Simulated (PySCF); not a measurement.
**Excited-state calculation of C$_{2}$H$_{9}$MoN$_{3}$**

C$_{2}$H$_{9}$MoN$_{3}$ (Mo(CMe)(NH2)3), computed with TDDFT PBE0/def2-SVPD, vertical, gas phase, core orbitals frozen in the response (PySCF 2.14.0).

The geometry comes from this level: PBE0-D3(BJ)/def2-SVP. It belongs to a series of runs on one base structure; here: ligand (all three): Cl to NH2.

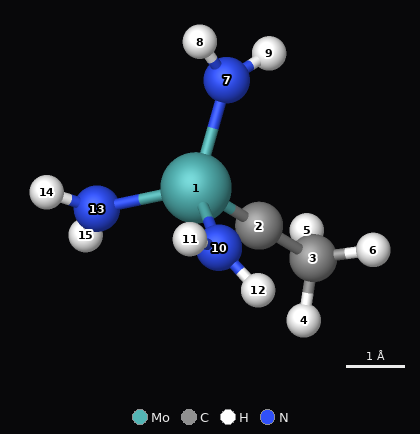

*The structure (ball-and-stick view, seen at a tilt; atoms are numbered from 1 in the order of the input). Sticks mark near contacts.*

Bond lengths as drawn: C–C 1.47 Å, C–H 1.10 Å, C–Mo 1.72 Å, H–N 1.01 to 1.02 Å and Mo–N 1.95 Å.

### Key numbers

| quantity | value |
| --- | --- |
| outcome | converged |
| total energy | −313.660028 hartree |
| HOMO | −6.41 eV |
| LUMO | −0.03 eV |
| dipole moment | 0.62 D |
| mean polarisability | 96.89 a.u. |
| vertical ionisation energy | 8.08 eV |
| lowest singlet excitation | 4.36 eV |
| hardware | 1 CPU thread, shared host |
| wall time | 3.6 min |
| peak memory | 1 GiB |

Spin–orbit coupling is left out, which matters for the heavy atoms.

### Input file
```
{"job": {"kind": "uv", "xc": "PBE0", "basis": "def2-SVPD", "ip": true, "nstates": 10}, "charge": 0, "multiplicity": 1}
Mo    -0.002115    -0.003478    -0.730037
C     -0.001809    -0.006006     0.985695
C     -0.001721    -0.008151     2.456043
H     -1.029549     0.034049     2.853756
H      0.476162    -0.920138     2.851574
H      0.549746     0.860208     2.854018
N      1.902705    -0.054097    -1.140407
H      2.238908    -0.049272    -2.102285
H      2.690768    -0.076941    -0.503408
N     -0.913476     1.671027    -1.136452
H     -1.084191     1.963847    -2.097405
H     -1.290692     2.361222    -0.497104
N     -0.995690    -1.628460    -1.141456
H     -1.163477    -1.919252    -2.103609
H     -1.408329    -2.300667    -0.504913
```

The first line tells a small driver script what to run in PySCF; the rest is the geometry in Å.

Command:
```bash
OMP_NUM_THREADS=1 python <driver script> task.json out
```

### Output
```
coarse grid: 56144 points
cycle   1  E = -313.3668806472  dE = -7.423e+00  |g| = 1.025e+00  |ddm| = 6.462e+00
cycle   2  E = -312.6896883282  dE =  6.772e-01  |g| = 1.904e+00  |ddm| = 5.303e+00
cycle   3  E = -313.4793859458  dE = -7.897e-01  |g| = 8.888e-01  |ddm| = 4.013e+00
cycle   4  E = -313.6585340117  dE = -1.791e-01  |g| = 8.404e-02  |ddm| = 9.863e-01
cycle   5  E = -313.6597461991  dE = -1.212e-03  |g| = 3.305e-02  |ddm| = 1.475e-01
cycle   6  E = -313.6600093262  dE = -2.631e-04  |g| = 8.942e-03  |ddm| = 4.958e-02
cycle   7  E = -313.6600231768  dE = -1.385e-05  |g| = 4.615e-03  |ddm| = 1.423e-02
cycle   8  E = -313.6600279340  dE = -4.757e-06  |g| = 8.361e-04  |ddm| = 5.859e-03
final grid: 118144 points
cycle   9  E = -313.6600266629  dE =  9.615e-07  |g| = 2.267e-03  |ddm| = 7.969e-03
cycle  10  E = -313.6600128384  dE =  1.382e-05  |g| = 8.132e-03  |ddm| = 1.085e-02
cycle  11  E = -313.6600277319  dE = -1.489e-05  |g| = 6.831e-04  |ddm| = 8.507e-03
cycle  12  E = -313.6600278456  dE = -1.137e-07  |g| = 7.705e-05  |ddm| = 8.480e-04
cycle  13  E = -313.6600278470  dE = -1.319e-09  |g| = 1.106e-05  |ddm| = 1.331e-04
cycle  14  E = -313.6600278470  dE = -2.763e-11  |g| = 4.311e-06  |ddm| = 2.071e-05
```

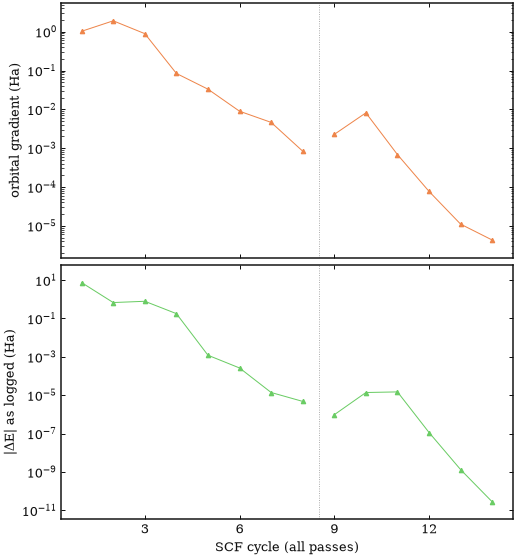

*Convergence of the self-consistent field: orbital gradient and size of the energy change against the SCF cycle. The dotted line marks the change from a coarse to the final integration grid.*

The first 8 cycles use a coarse grid, the final grid takes over at cycle 9, and the field converges after 14 cycles in all.

```
converged SCF energy = -313.6600278470

Static polarisability (au): isotropic 96.889, principal 90.794 90.845 109.028

Singlet excitations
state   eV       nm        f      main configurations
  1   4.3552    284.7   0.00000   H-1->L+1 0.49, H-2->L+2 0.48
  2   4.6805    264.9   0.00051   H-2->L+1 0.48, H-1->L+2 0.47
  3   4.6810    264.9   0.00047   H-2->L+2 0.49, H-1->L+1 0.49
  4   4.9708    249.4   0.00074   H-1->L 0.59, H-1->L+3 0.24
  5   4.9719    249.4   0.00077   H-2->L 0.60, H-2->L+3 0.24
  6   5.0004    247.9   0.00001   H->L 0.91
  7   5.0562    245.2   0.03690   H-2->L+1 0.32, H-1->L+2 0.32, H-1->L+4 0.10
  8   5.2588    235.8   0.05665   H->L+1 0.84
  9   5.2618    235.6   0.05683   H->L+2 0.83
 10   5.4078    229.3   0.00001   H->L+3 0.90

Triplet excitations (Tamm-Dancoff, eV): 3.5251 3.8880 3.8881 4.2770
Vertical ionisation energy (delta-SCF) = 8.0840 eV
```

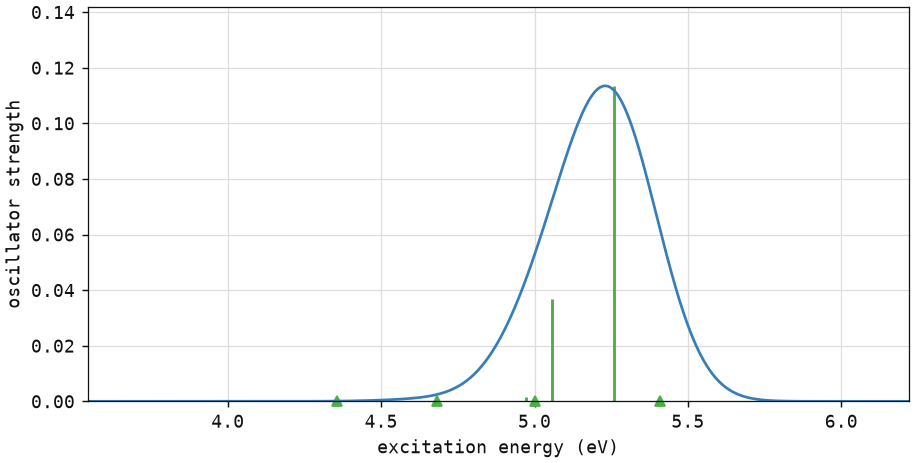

*Computed excitations as sticks (degenerate states added up, dark ones marked on the axis), with a Gaussian envelope of 0.35 eV full width at half maximum, scaled to the tallest.*

Of the 10 states the lowest lies at 4.36 eV (f = 0.000); the strongest line is at 5.26 eV, or 236 nm (f = 0.113, summed over 2 states that lie within 0.004 eV).

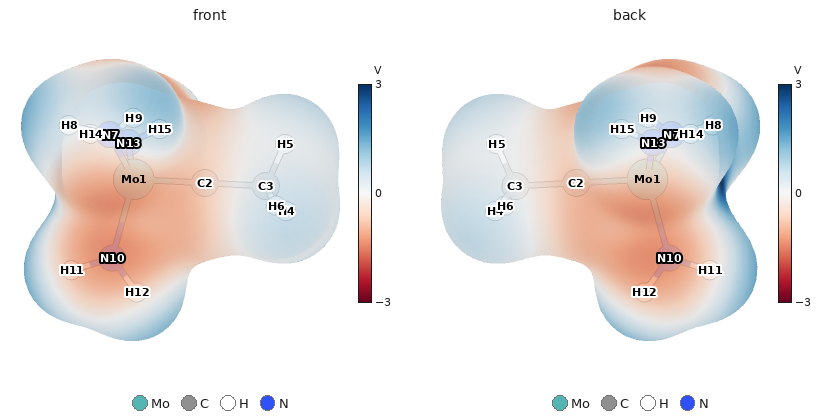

*The electrostatic potential painted on the density surface at 0.002 e/bohr³, seen at a tilt and from behind; the colour scale runs from red (negative) to blue (positive).*

Its dipole moment is 0.62 D.

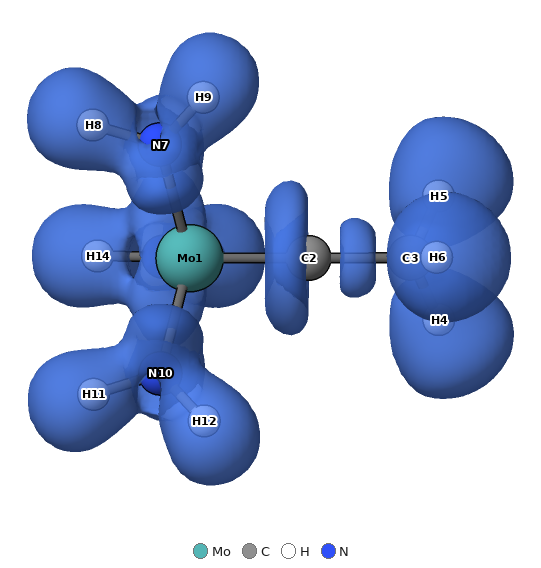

*Isosurface of the electron localisation function at 0.75 (blue), seen face on. Only the valence region is drawn (cores and ρ < 0.01 e/Å³ removed).*

Values along some short contacts: C–Mo (1.72 Å): the ELF peaks at about 0.75 in the valence shell of C, 0.6 Å from its nucleus, and drops to about 0.40 between the two atoms.

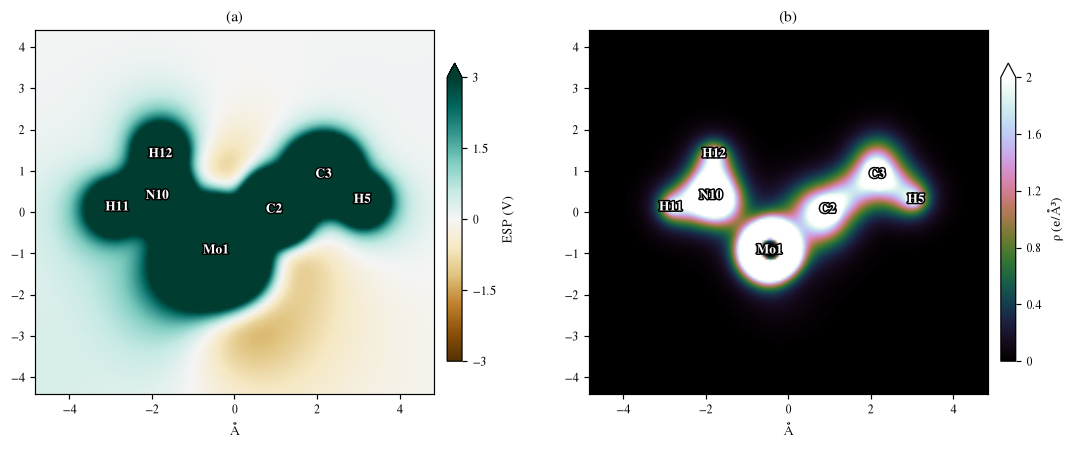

*(a) electrostatic potential; (b) electron density on the plane of atoms C2, C3 and H5.*

Atoms in the plane: Mo, C, H and N. C–C (1.47 Å): ρ at the midpoint is about 1.8 e/Å³. Mo–N (1.95 Å): ρ at the midpoint is about 1 e/Å³. N–H (1.02 Å): ρ is about 2.7 e/Å³ halfway, with its minimum of 2.2 e/Å³ about 0.8 Å from N.

Hardware: one thread of Arm Neoverse V1. The machine was shared with other jobs.
